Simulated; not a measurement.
# SnIrO₃: what the fields show

Input

```
crystal:
  lattice:
    - [4.0410709511, 0.0, 0.0]
    - [0.0, 4.0410709511, 0.0]
    - [0.0, 0.0, 4.0410709511]
  atoms:
    - { symbol: Sn, position: [0.5, 0.5, 0.5] }
    - { symbol: Ir, position: [0.0, 0.0, 0.0], spin: 2.44 }
    - { symbol: O, position: [0.5, 0.0, 0.5], spin: 0.23 }
    - { symbol: O, position: [0.5, 0.5, 0.0], spin: 0.23 }
    - { symbol: O, position: [0.0, 0.5, 0.5], spin: 0.23 }
basis:
  ecutwfc: 420
kpoints:
  mp_grid: { grid: [10, 10, 10] }
hamiltonian:
  xc: pbe
scf:
  occupations: { method: gaussian, width: 0.1 }
output:
  forces: true
  stress: true
  eigenvalues: true
  populations: true
  write_density: true
  write_potential: true
  elf: true
  volumetric_format: npy
magnetization:
  spin_polarized: true
relax:
  adjacent_minimum: "off"
  f_tol: 0.01
  max_steps: 80
  cell: { stress_tol: 0.05 }
```

Run with:

```sh
dft run input.yaml --threads 1 --pin off --max-ram 2560MiB --backend cpu --events-out ev --progress --plain --runs-dir out
```

Below, planes, directions and counts refer to the conventional cell (a = 4.04 Å, b = 4.04 Å, c = 4.04 Å, α = 90.00°, β = 90.00°, γ = 90.00°).

The fields are those of the relaxed geometry.

Space group Pm-3m; a structure generated by program, which may or may not match a known phase; spin-polarised.

The calculation used DFT PBE, scalar-relativistic, plane waves, PAW.

Core electrons are frozen (PAW), and the valence fields are smoothed inside the atomic spheres.

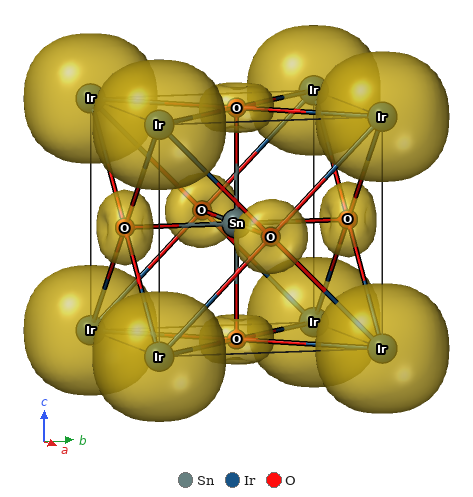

Figure 1. Isosurface of the spin density at +0.08 e/Å³ (yellow), seen slightly off an axis. Sticks mark near contacts.

Q: Which atoms carry the moments, and with what signs?

A: The spin density sits on Ir: +2.2 μB in one cell of 5 atoms, with smaller moments on O (up to +0.21 μB): parallel moments, as they must be, since the calculation's own cell holds one magnetic site. The cell of the calculation (5 atoms) carries 3.1 μB of net spin moment.

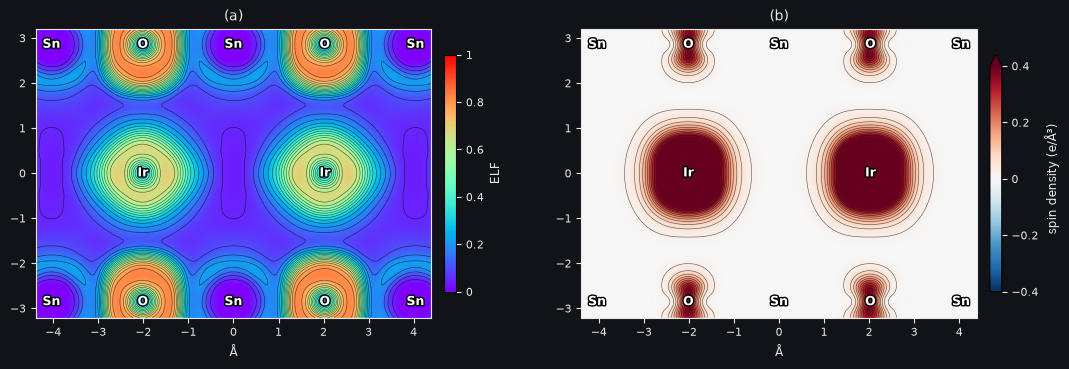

Figure 2. (a) electron localisation function; (b) spin density (up minus down) on the (11̄0) plane of the conventional cell.

Q: Interpret the plot.

A: The section cuts through Sn, Ir and O sites. Sn–O (2.02 Å): the ELF peaks at about 0.80 in the valence shell of O, 0.6 Å from its nucleus, and is about 0.25 at the midpoint; no shared electron pair shows on this line. Ir–O (2.86 Å): the ELF is about 0.10 at the midpoint (no localised pair shows between them). The features right at Ir lie inside the PAW spheres, where the map follows smoothed inner orbitals and isn't to be read closely.

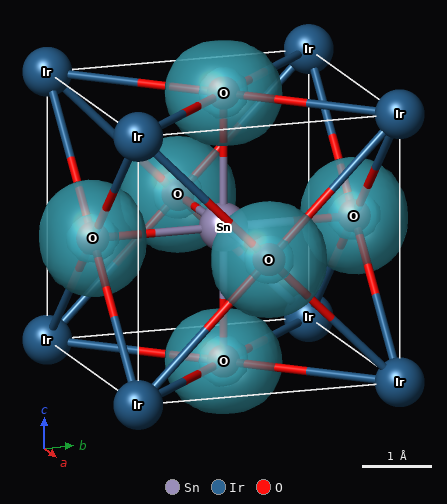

Figure 3. Isosurface of the ELF at 0.7 (cyan), seen slightly off an axis. Only the valence region is drawn (cores and ρ < 0.01 e/Å³ removed). Sticks mark near contacts.

Q: Where are the electrons localised?

A: The ELF exceeds this value in three regions wrapped around O (the valence shell of each), counted in one cell of 5 atoms. Regions shared between cells count once.

Q: Does the calculation make it a metal, or give it a gap?

A: It is metallic or semimetallic at this level of theory: no gap opens; semilocal functionals without U, or without the true magnetic order, often close the gap of such compounds.

Time and hardware: the PBE cell relaxation behind this (5 atoms in its input) needed 60 s of wall time on one thread of Arm Neoverse V1, with a peak memory of 0.48 GiB. The host was shared, and the program was a development build.
